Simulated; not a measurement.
## BeTe (model cell, started as NiAs type): a soft mode frozen in

Aim: this structure of BeTe (model cell, started as NiAs type) is to be tested for unstable modes, and one is followed downhill.

Program: an electronic-structure code. Level of theory: DFT PBEsol, scalar-relativistic, plane waves, PAW; PAW set soft_1. Results are calculated unless marked as measured.

The structure was built from a prototype and need not be the compound's stable phase.

## 1. Set-up

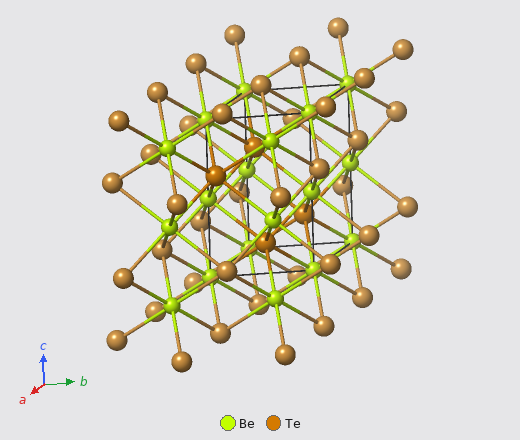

The cell as given, slightly off an axis (beryllium green, tellurium orange). 2×1×1 cells are drawn. Some periodic images of atoms are drawn too.

## 2. Response at finite wavevector

The cell comes from relaxations at this level that are not shown. Stability and thermal properties need the whole zone. Linear response on a 3×3×2 q mesh gives force constants as far as a supercell of that size would.

input.yaml reads:

```yaml
crystal:
  lattice:
    - [3.8041549245, 3.0095e-06, 0.0]
    - [-1.9020800686, 3.2944932997, 0.0]
    - [0.0, 0.0, 5.9705706209]
  atoms:
    - { symbol: Be, position: [0.0, 0.0, 0.0] }
    - { symbol: Be, position: [0.0, 0.0, 0.5] }
    - { symbol: Te, position: [0.3333333333, 0.6666666667, 0.25] }
    - { symbol: Te, position: [0.6666666667, 0.3333333333, 0.75] }
kpoints:
  mp_grid: { grid: [12, 12, 8] }
hamiltonian:
  xc: pbesol
  pseudopotentials: { kind: paw, paw: { folder: soft_1 }, xc_functional: pbe }
scf:
  occupations: { method: methfessel_paxton, width: 0.2 }
output:
  eigenvalues: true
phonons:
  method: dfpt
  qmesh: [3, 3, 2]
  temperatures: { t_max: 1000, t_step: 50 }
  qpath:
    path:
      - [[0.0, 0.0, 0.0], [0.5, 0.0, 0.0], [0.33333333, 0.33333333, 0.0], [0.0, 0.0, 0.0], [0.0, 0.0, 0.5], [0.5, 0.0, 0.5], [0.33333333, 0.33333333, 0.5], [0.0, 0.0, 0.5]]
      - [[0.5, 0.0, 0.5], [0.5, 0.0, 0.0]]
      - [[0.33333333, 0.33333333, 0.5], [0.33333333, 0.33333333, 0.0]]
    npoints: 10
```

Run with:

```console
> dft run input.yaml --threads 4 --pin off --max-ram 10240MiB --backend cpu --events-out ev --progress --plain --runs-dir out
```

Numbers of over 12 decimals in the logs are rounded to 6 here.

The program printed:

```text
Warning: phonons: the dynamical matrix that this run interpolates holds no multipole term above the dipole-dipole one, and a site of this crystal is no centre of inversion, so its interpolated transverse optical and acoustic branches and sound speeds can stay off near Gamma, and the density of states and the thermodynamics with them. What a run solves at a wave vector of phonons.qpoints, Gamma apart, where the deck admits one, is free of this, and under fd what a larger phonons.supercell samples
Engine: dft, aarch64-unknown-linux-gnu
Pseudopotentials: kind: paw
Pseudopotential: Be, paw, valence charge 2, recommended cutoff 420 eV (normal), soft_1/Be.paw
Pseudopotential: Te, paw, valence charge 16, recommended cutoff 420 eV (normal), soft_1/Te.paw
Functional definition: PBEsol
  exchange = pbesol_x
  correlation = pbesol_c
Crystal: 4 atoms, lattice volume = 74.828 Å³
Basis set: ecut = 420 eV, 1459 PW (Γ), exchange–correlation on 54×54×80 points (8 copies of the dense FFT grid, shifted against one another)
Bands: 22, of which v1, the nominal top of the filled ones, is band 18 counted from 1 (17 counted from 0)
Symmetry: 24 space group operations
k-points: 95 of 1152
Non-local potential: Be, projectors of the file, l = 0: 2, l = 1: 2, l = 2: 1
Non-local potential: Te, projectors of the file, l = 0: 2, l = 1: 2, l = 2: 2, l = 3: 1
PAW form: soft (Blöchl's): semilocal exchange-correlation on the pseudo side does not see the compensation charge
PAW frozen core: Be, regenerated for the run's functional, and the local potential with it (the file was generated under x = pbe(κ = 0.804, μ = 0.219515), c = pbe(β = 0.066725))
PAW frozen core: Te, regenerated for the run's functional, and the local potential with it (the file was generated under x = pbe(κ = 0.804, μ = 0.219515), c = pbe(β = 0.066725))
PAW one-centre angular grid: Be, 110 points (default); XC on 64 Gauss nodes
PAW one-centre angular grid: Te, 590 points (default); XC on 64 Gauss nodes
Initial density: superposition of atomic densities (chi_scale 0.1, normalization cell, long waves kept (reshape's long-wave potential 0.00 eV rms))
Initial wavefunctions: pseudopotential atomic-orbital guess
Functional: x = pbesol(κ = 0.804, μ = 0.123457), c = pbesol(β = 0.046)
SCF iter   1: F=—  HF=-13983.629947 eV  |F-HF|=—  |Δ(HF+E_count)|=         —  Δρ=1.83e-2  dr2=2.05e-1  ethr=3.10e-3  ⟨swp⟩=6.4  Hψ=10515  notcnv=0
preconditioner: auto → Kerker (q_TF=auto, 2.415 Å⁻¹)  [metal: Δε(μ)=0.069 eV  Ē_g=8.395 eV  σ=0.200 eV  W_gap=0.27  n_scr=22 (ndim 8)  ℏωp=17.2 eV  f_vac=0.000  D(μ)=0.71/eV (n_scr^D=2)]
SCF iter   2: F=—  HF=-13983.607744 eV  |F-HF|=—  |Δ(HF+E_count)|=   2.22e-2  S|Δr|=    0.00e0  Δρ=1.15e-2  dr2=9.05e-2  ethr=5.70e-4  ⟨swp⟩=1.0  Hψ=2850  notcnv=0
SCF iter   3: F=—  HF=-13983.591328 eV  |F-HF|=—  |Δ(HF+E_count)|=   1.64e-2  S|Δr|=    0.00e0  Δρ=1.86e-3  dr2=4.40e-3  ethr=2.51e-4  ⟨swp⟩=2.1  Hψ=2425  notcnv=0
SCF iter   4: F=—  HF=-13983.591113 eV  |F-HF|=—  |Δ(HF+E_count)|=   2.15e-4  S|Δr|=    0.00e0  Δρ=4.79e-4  dr2=2.10e-4  ethr=1.22e-5  ⟨swp⟩=2.0  Hψ=2823  notcnv=0
SCF iter   5: F=—  HF=-13983.591157 eV  |F-HF|=—  |Δ(HF+E_count)|=   4.39e-5  S|Δr|=    0.00e0  Δρ=1.19e-4  dr2=1.02e-5  ethr=5.85e-7  ⟨swp⟩=2.9  Hψ=3921  notcnv=0
SCF iter   6: F=—  HF=-13983.591155 eV  |F-HF|=—  |Δ(HF+E_count)|=   2.21e-6  S|Δr|=    0.00e0  Δρ=3.30e-5  dr2=8.96e-7  ethr=2.84e-8  ⟨swp⟩=2.0  Hψ=3794  notcnv=0
SCF iter   7: F=—  HF=-13983.591155 eV  |F-HF|=—  |Δ(HF+E_count)|=   1.34e-7  S|Δr|=    0.00e0  Δρ=7.38e-6  dr2=3.28e-8  ethr=2.49e-9  ⟨swp⟩=2.0  Hψ=3807  notcnv=0
SCF iter   8: F=—  HF=-13983.591155 eV  |F-HF|=—  |Δ(HF+E_count)|=   1.72e-9  S|Δr|=    0.00e0  Δρ=1.08e-6  dr2=1.11e-9  ethr=9.11e-11  ⟨swp⟩=1.7  Hψ=2453  notcnv=0
SCF iter   9: F=—  HF=-13983.591155 eV  |F-HF|=—  |Δ(HF+E_count)|=  1.46e-10  S|Δr|=    0.00e0  Δρ=2.14e-7  dr2=4.45e-11  ethr=3.09e-12  ⟨swp⟩=2.2  Hψ=3004  notcnv=0
SCF iter  10: F=-13983.591155 eV  HF=-13983.591155 eV  |F-HF|=3.64e-12  |Δ(HF+E_count)|=  1.09e-11  S|Δr|=    0.00e0  Δρ=3.27e-8  dr2=1.10e-12  ethr=1.00e-12  ⟨swp⟩=6.1  Hψ=9177  notcnv=0
SCF 1 converged in 10 iterations: F = -13983.591155 eV  dr2 = 1.10e-12
  greatest PAW one-centre occupation: 0.998 electrons in one spin orbital (limit 2), on the Te atom at site 3 (counted from 0), in its partial waves of l = 2
Initial density: read from a saved state, or passed on in memory by an earlier SCF of this step, an earlier step, the calling program or the single point that the run made first
iter 1 solved again at ethr=2.86e-7 eV; its pass at ethr=3.10e-3 eV (dr2=1.03e-4 eV) is discarded
SCF iter   1: F=—  HF=-13983.591157 eV  |F-HF|=—  |Δ(HF+E_count)|=         —  Δρ=1.37e-6  dr2=7.20e-10  ethr=2.86e-7  ⟨swp⟩=3.1  Hψ=16141  notcnv=0
eigensolver tolerance schedule: the retry pair's looser diagonalisation over-reported the residual by 142860.59 of it (diagonalisation noise at an unbounded share of the residual, at the tolerance the schedule requests for it); recorded, not acted on — ethr = c·dr2/N_el stays at c = 1.0e-1
preconditioner: auto → Kerker (q_TF=auto, 2.415 Å⁻¹)  [metal: Δε(μ)=0.042 eV  Ē_g=8.434 eV  σ=0.200 eV  W_gap=0.17  n_scr=22 (ndim 8)  ℏωp=17.2 eV  f_vac=0.000  D(μ)=0.66/eV (n_scr^D=2)]
SCF iter   2: F=—  HF=-13983.591155 eV  |F-HF|=—  |Δ(HF+E_count)|=   1.75e-6  S|Δr|=    0.00e0  Δρ=6.70e-7  dr2=1.47e-10  ethr=2.00e-12  ⟨swp⟩=4.0  Hψ=6127  notcnv=0
SCF iter   3: F=—  HF=-13983.591155 eV  |F-HF|=—  |Δ(HF+E_count)|=  6.91e-11  S|Δr|=    0.00e0  Δρ=4.37e-7  dr2=6.60e-11  ethr=1.00e-12  ⟨swp⟩=1.0  Hψ=2090  notcnv=0
SCF iter   4: F=—  HF=-13983.591155 eV  |F-HF|=—  |Δ(HF+E_count)|=  2.18e-11  S|Δr|=    0.00e0  Δρ=2.59e-7  dr2=2.53e-11  ethr=1.00e-12  ⟨swp⟩=1.0  Hψ=2090  notcnv=0
SCF iter   5: F=-13983.591155 eV  HF=-13983.591155 eV  |F-HF|=3.64e-12  |Δ(HF+E_count)|=  2.00e-11  S|Δr|=    0.00e0  Δρ=1.44e-7  dr2=8.09e-12  ethr=1.00e-12  ⟨swp⟩=2.4  Hψ=4691  notcnv=0
SCF 2 converged in 5 iterations: F = -13983.591155 eV  dr2 = 8.09e-12
phonons: the bands overlap, so this run is a metal and interpolates without the dipole-dipole term. If the crystal is really an insulator or semiconductor, its LO-TO splitting is missing
NSCF: frozen V_eff on 95 k-points
NSCF: frozen V_eff on 580 k-points
DFPT response loops at q = (0, 0, 0) (fractional): preconditioner auto → Kerker (q_TF=auto, 2.415 Å⁻¹) (partly filled bands, converged f_vac=0.000); β = 1.00, the filter's whole step (`scf.mixing.beta` (0.50) is not read by the response loops under this deck's `scf.mixing.preconditioner`; to damp them name `kerker` or `kerker_dos`, under which they read `scf.mixing.beta`, and type it under 1.00, their step now; both keys bind the ground state too); Broyden in place of MSR1
NSCF: frozen V_eff on 1160 k-points
DFPT response loops at q = (0, 0, -0.5) (fractional): mixed as the last ones told, above
NSCF: frozen V_eff on 2304 k-points
DFPT response loops at q = (0, 0.333333, 0) (fractional): mixed as the last ones told, above
NSCF: frozen V_eff on 2304 k-points
DFPT response loops at q = (0, 0.333333, -0.5) (fractional): mixed as the last ones told, above
NSCF: frozen V_eff on 2304 k-points
DFPT response loops at q = (0.333333, 0.333333, 0) (fractional): mixed as the last ones told, above
NSCF: frozen V_eff on 2304 k-points
DFPT response loops at q = (0.333333, 0.333333, -0.5) (fractional): mixed as the last ones told, above
SCF converged after 10 iterations
Stability not checked: this state was not tested for a lower state beside it, because cold or Methfessel-Paxton smearing, or corrected tetrahedra, fill the levels in a way that the test cannot read (fill_not_monotonic; see scf.lower_state_search)
Free energy (F): -13983.591155 eV
Harris-Foulkes:  -13983.591155 eV  (|F-HF|=3.64e-12)
Internal energy: -13983.591475 eV  (E = F + TS)
E sigma→0 (E₀):  -13983.591235 eV
Entropy (-TS):   0.000321 eV (0.080 meV/atom)
Fermi energy:    10.300868 eV
--- Per-component energies (eV) ---
  E_band       = -450.370154
  E_kinetic    = 384.539474
  E_local      = -3078.729048  (includes V_loc(G=0)·N_el)
  E_nonlocal   = 145.547060
  E_hartree    = 1571.751647
  E_xc         = -282.689724
  E_vxc        = -244.493642  (∫ρ·V_xc dr)
  E_paw        = -9303.163345  (= ΣΔE_a)
  E_vpaw       = -800.737450  (= ΣTr[D̂ρ^β])
  E_aug_tail   = 0.000163  (compensation charges beyond the density's cutoff)
  E_ewald      = -3421.616387
  E_core_change = 0.768685  (= ΣΔE_core)
  E_smearing   = 0.000321  (= −TS)
  E_closure    = 0.000000  (closes the sum)
  Σ components = -13983.591155   (vs F -13983.591155, Δ=0.00e0)
--- Band table (eV; the first three rows and the last of 95) ---
  k-point 0: bands = [... 14 lower, 9.5205, 9.7648, 9.7648, 10.6962, 12.5532, 12.8174, 13.9520, 13.9520]
  k-point 1: bands = [... 14 lower, 9.5411, 9.7705, 9.7705, 10.1788, 12.5844, 12.9392, 13.8721, 13.8721]
  k-point 2: bands = [... 14 lower, 9.5966, 9.5966, 9.7796, 9.7796, 12.6723, 13.0514, 13.7140, 13.7140]
  k-point 94: bands = [... 14 lower, 4.6991, 4.6991, 9.9402, 9.9402, 12.4950, 12.4950, 12.9194, 12.9194]
--- Phonons (Γ-DFPT): 4 representative perturbations + reference (Σ response iterations 13) ---
  ASR residual: 6.522e-5 → 0.000e0 eV/Å²; symmetrization residual: 5.862e-7 eV/Å²
  ASR residual per site (eV/Å²): 6.52e-5 6.52e-5 2.63e-5 2.63e-5
  Γ frequencies (cm⁻¹): -177.71 0.00 0.00 0.00 82.80 82.80 105.29 105.29 148.76 230.36 230.36 379.37
--- Phonons (arbitrary-q DFPT): 6 irreducible q on the 3×3×2 mesh ---
  q = [0.0000, 0.0000, 0.0000] (star 1, of the zone-centre solve; hermiticity 1.23e-7, symmetrization 5.16e-8): -177.71 -0.00 -0.00 0.00 82.80 82.80 105.29 105.29 148.76 230.36 230.36 379.37
  q = [0.0000, 0.0000, -0.5000] (star 1, 4 solved perturbations in 1176 linear systems a pass and spin channel, the states on 580 of 1152 k-point pairs; hermiticity 5.59e-8, symmetrization 3.01e-8): 38.04 38.04 38.04 38.04 107.97 107.97 223.58 223.58 223.58 223.58 314.22 314.22
  q = [0.0000, 0.3333, 0.0000] (star 6, 6 solved perturbations in 4758 linear systems a pass and spin channel, the states on 1152 of 1152 k-point pairs; hermiticity 2.47e-7, symmetrization 6.60e-8): -138.42 51.65 55.40 71.98 87.13 120.06 126.69 203.00 203.48 213.51 219.99 378.04
  q = [0.0000, 0.3333, -0.5000] (star 6, 6 solved perturbations in 4758 linear systems a pass and spin channel, the states on 1152 of 1152 k-point pairs; hermiticity 4.35e-7, symmetrization 1.46e-7): 62.05 62.05 83.35 83.35 97.33 97.33 166.72 166.72 207.91 207.91 281.06 281.06
  q = [0.3333, 0.3333, 0.0000] (star 2, 4 solved perturbations in 2239 linear systems a pass and spin channel, the states on 1152 of 1152 k-point pairs; hermiticity 5.64e-7, symmetrization 7.27e-8): -115.51 -71.50 94.61 94.61 131.94 131.94 138.16 166.56 229.48 229.48 254.13 254.13
  q = [0.3333, 0.3333, -0.5000] (star 2, 4 solved perturbations in 2239 linear systems a pass and spin channel, the states on 1152 of 1152 k-point pairs; hermiticity 6.19e-7, symmetrization 4.00e-8): -58.16 -58.16 60.55 60.55 124.46 124.46 153.11 153.11 196.92 196.92 331.22 331.22
  sum rule: each row above includes the acoustic sum rule's correction from the zone centre's row sums; it moved no ω² by more than (1.40 cm⁻¹)²
  mesh force constants: q→R imaginary residual 0.00e0; ASR residual 6.522e-5 → 0.000e0 eV/Å²; symmetrization residual 7.105e-15 eV/Å²
  interpolated dispersion: 93 rows × 12 modes
  density of states and harmonic sums: on the 21×21×12 q-mesh, interpolated from the force constants of a 3×3×2 supercell (no non-analytic term)
  largest difference from the sums on the solved wave vectors: F 2.04e-2 eV, S 3.75e-5 and C_V 1.71e-5 eV/K
  zero-point energy: 0.106542 eV/cell   skipped modes (ω ≤ 0): 393, of them read as no rigid motion or as one in doubt: 390 (1.198e0 modes/cell left out, lowest -177.71 cm⁻¹)   left out of the sums: 9.99e-2 of the cell's modes: C_V's classical limit lies that fraction below 3 k_B per atom; for a crystal, a wire or a layer, F and S can be off by more, and a phonons.interpolated_qmesh denser along its periods is the remedy for the sampling
```

It took 12 min on 4 threads of Arm Neoverse V1, shared host; peak memory 4.4 GiB; 48 min of CPU time.

Numbers from this step:

| Item | Value |
| --- | --- |
| volume per atom | 18.71 Å³ |
| gap on the k-mesh | 0 eV |
| sum-rule residual before enforcement | 6.52e-5 eV/Å² |
| lowest frequency on the path | -177.7 cm⁻¹ |
| point group | 6/mmm |
| highest frequency on the path or at a solved wavevector | 400 cm⁻¹ |
| highest optical mode at the zone centre (no LO-TO term) | 379.4 cm⁻¹ |
| lowest optical zone-centre mode | -177.7 cm⁻¹ |
| lowest mode on the q mesh (acoustic modes at Γ apart) | -177.7 cm⁻¹ |

Frequencies (cm⁻¹) solved at each irreducible wavevector; negative means imaginary. Frequencies by wavevector, by row:

```tsv
q in reciprocal lattice units	star	mode 1	mode 2	mode 3	mode 4	mode 10	mode 11	mode 12
0 0 0	1	-177.7	0	0	0	230.4	230.4	379.4
0 0 -0.5	1	38	38	38	38	223.6	314.2	314.2
0 0.3333 0	6	-138.4	51.6	55.4	72	213.5	220	378
0 0.3333 -0.5	6	62	62	83.3	83.3	207.9	281.1	281.1
0.3333 0.3333 0	2	-115.5	-71.5	94.6	94.6	229.5	254.1	254.1
0.3333 0.3333 -0.5	2	-58.2	-58.2	60.5	60.5	196.9	331.2	331.2
```

Interpolated from a 3×3×2 q mesh. Phonon branches along the path, in cm⁻¹:

```tsv
point	branch 1	branch 2	branch 3	branch 4	branch 9	branch 10	branch 11	branch 12
Γ	-178	0	0	0	149	230	230	379
M	-134	-66	44	59	190	228	228	400
K	-116	-72	95	95	230	230	254	254
Γ	-178	0	0	0	149	230	230	379
A	38	38	38	38	224	224	314	314
L	-71	-71	72	72	208	208	296	296
H	-58	-58	61	61	197	197	331	331
A	38	38	38	38	224	224	314	314
jump to L	-71	-71	72	72	208	208	296	296
M	-134	-66	44	59	190	228	228	400
jump to H	-58	-58	61	61	197	197	331	331
K	-116	-72	95	95	230	230	254	254
```

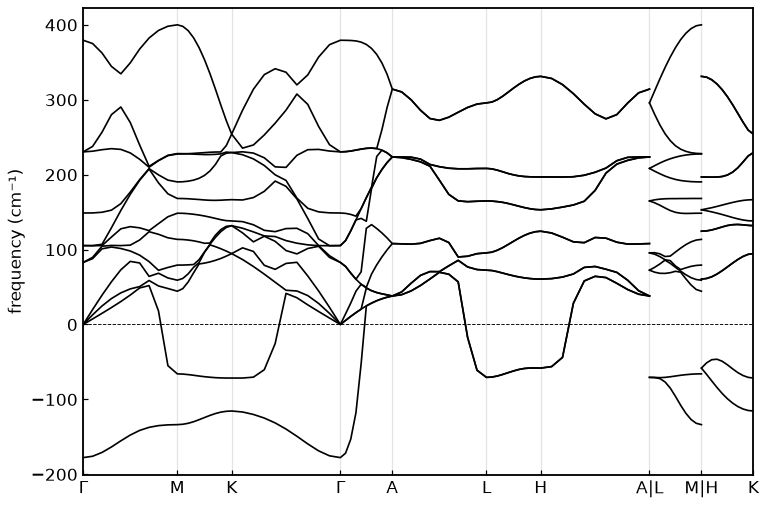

Phonon branches along the path.

Symmetry leaves 6 wavevectors to solve. The lowest mode among them, the acoustic zeros apart, lies at Γ and is imaginary, 177.7i cm⁻¹, so the energy falls along it.

## 3. The mode frozen in, largest atomic shift 0 Å

The mode followed lies at Γ with frequency 177.7i cm⁻¹, the softest among the wavevectors solved. At small amplitude the distorted cell has space group no. 186 by a symmetry search on the positions. The undistorted cell that holds it gives the zero of energy on the same k mesh.

input.yaml, the sections that differ from step 2:

```yaml
output:
  forces: true
  stress: true
  eigenvalues: true
# crystal, kpoints, hamiltonian, scf: as in step 2
# phonons: removed
```

The program printed:

```text
[...]
Crystal: 4 atoms, lattice volume = 74.828 Å³
Basis set: ecut = 420 eV, 1459 PW (Γ), exchange–correlation on 54×54×80 points (8 copies of the dense FFT grid, shifted against one another)
Bands: 22, of which v1, the nominal top of the filled ones, is band 18 counted from 1 (17 counted from 0)
Symmetry: 24 space group operations
[...]
k-points: 95 of 1152
[...]
--- Band table (eV; the first three rows and the last of 95) ---
  k-point 0: bands = [... 14 lower, 9.5205, 9.7648, 9.7648, 10.6962, 12.5532, 12.8173, 13.9519, 13.9519]
  k-point 1: bands = [... 14 lower, 9.5411, 9.7705, 9.7705, 10.1787, 12.5844, 12.9392, 13.8721, 13.8721]
  k-point 2: bands = [... 14 lower, 9.5966, 9.5966, 9.7796, 9.7796, 12.6723, 13.0514, 13.7140, 13.7140]
  k-point 94: bands = [... 14 lower, 4.6991, 4.6991, 9.9402, 9.9402, 12.4950, 12.4950, 12.9194, 12.9194]
[key lines of the parts left out:]
SCF converged after 7 iterations
Free energy (F): -13983.591155 eV
Fermi energy:    10.300831 eV
P = ⅓ Tr σ = -0.0023 GPa (-0.023 kbar)
```

Wall time 2.1 s (4 threads); peak memory 0.39 GiB; 7.7 s of CPU time.

Numbers from this step:

```yaml
pressure: -0.002322 GPa
energy_from_the_undistorted_cell: 0 meV/atom
```

The run ends at a pressure of 0.00 GPa.

## 4. The mode frozen in, largest atomic shift 0.45 Å

The atoms are moved along the unstable eigenvector, the largest shift by 0.45 Å, with the cell fixed.

input.yaml, the sections that differ from step 3:

```yaml
crystal:
  lattice:
    - [3.8041549245, 3.0095e-06, 0.0]
    - [-1.9020800686, 3.2944932997, 0.0]
    - [0.0, 0.0, 5.9705706209]
  atoms:
    - { symbol: Be, position: [0.0, 0.0, 0.0753696805] }
    - { symbol: Be, position: [0.0, 0.0, 0.5753696805] }
    - { symbol: Te, position: [0.3333333333, 0.6666666667, 0.2446767605] }
    - { symbol: Te, position: [0.6666666667, 0.3333333333, 0.7446767605] }
# kpoints, hamiltonian, scf, output: as in step 3
```

The program printed:

```text
[...]
Crystal: 4 atoms, lattice volume = 74.828 Å³
Basis set: ecut = 420 eV, 1459 PW (Γ), exchange–correlation on 54×54×80 points (8 copies of the dense FFT grid, shifted against one another)
Bands: 22, of which v1, the nominal top of the filled ones, is band 18 counted from 1 (17 counted from 0)
Symmetry: 12 space group operations
[...]
k-points: 95 of 1152 (time reversal used)
[...]
--- Band table (eV; the first three rows and the last of 95) ---
  k-point 0: bands = [... 14 lower, 9.2626, 9.4412, 9.4412, 11.0894, 12.7391, 12.8867, 13.9435, 13.9435]
  k-point 1: bands = [... 14 lower, 9.2790, 9.4462, 9.4462, 10.4641, 12.7688, 13.0610, 13.8785, 13.8785]
  k-point 2: bands = [... 14 lower, 9.3226, 9.3226, 9.4550, 9.4550, 12.8517, 13.1884, 13.7474, 13.7474]
  k-point 94: bands = [... 14 lower, 4.6290, 4.6290, 9.6433, 9.6433, 12.4223, 12.4223, 13.6066, 13.6066]
[key lines of the parts left out:]
SCF converged after 8 iterations
Free energy (F): -13983.701991 eV
Fermi energy:    10.387189 eV
P = ⅓ Tr σ = 3.9777 GPa (39.777 kbar)
```

Elapsed: 4 s, on 4 threads; peak memory 0.45 GiB; 15 s of CPU time.

Numbers from this step:

| Property | Result |
| --- | --- |
| pressure | 3.978 GPa |
| energy from the undistorted cell | -27.63 meV/atom |

The energy, extrapolated to zero smearing, is -27.63 meV/atom against the undistorted cell.

The run ends at a pressure of 3.98 GPa, with forces up to 0.025 eV/Å.

## 5. Energy along the mode, all amplitudes (two of the runs are shown above)

An imaginary frequency means negative curvature, so the energy should fall and then rise again as anharmonic terms take over.

This step gave:

```yaml
depth_at_the_lowest_point_sampled: 27.63 meV/atom
largest_atomic_shift_at_that_point: 0.45 Å
```

Table of energy from the parent by largest atomic shift:

```tsv
largest atomic shift (Å)	energy from the parent (meV/atom)
0.000	0
0.040	-0.444
0.080	-1.75
0.140	-5.18
0.220	-11.8
0.320	-20.9
0.450	-27.6
0.600	-21.0
```

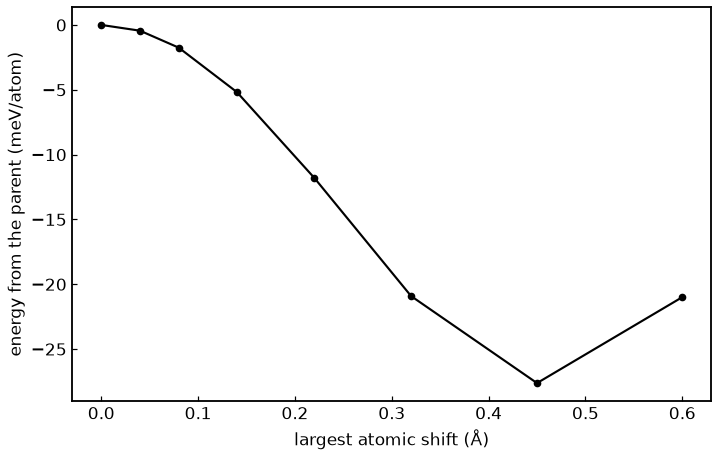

Energy from the parent against largest atomic shift.

Displacement at unit largest shift by atom:

```tsv
atom	x (Å)	y (Å)	z (Å)	size
Be1	0.00	0.00	1.00	1.00
Be2	0.00	0.00	1.00	1.00
Te3	0.00	0.00	-0.07	0.07
Te4	0.00	0.00	-0.07	0.07
```

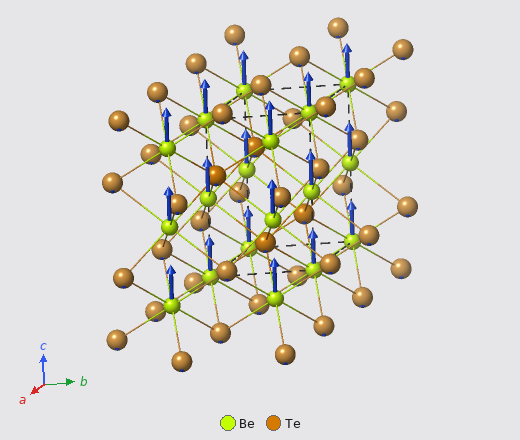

Displacement at unit largest shift as arrows, the longest 1 Å. 2×1×1 cells are drawn. Some periodic images of atoms are drawn too.

The lowest of the steps tried is at 0.45 Å, 27.6 meV/atom below the parent; the bottom of the well need not coincide with a step.

(Continued in part 2 of 3.)

[Logs are printed without paths, hosts, clocks, repeated set-up lines and the standing remarks that a program may print on its own settings, such as how far it seeks lower states.]

[Hosts, paths, dates, database ids (printed as entryN), source tags and the programs' standing remarks are cut or masked in the printed files.]
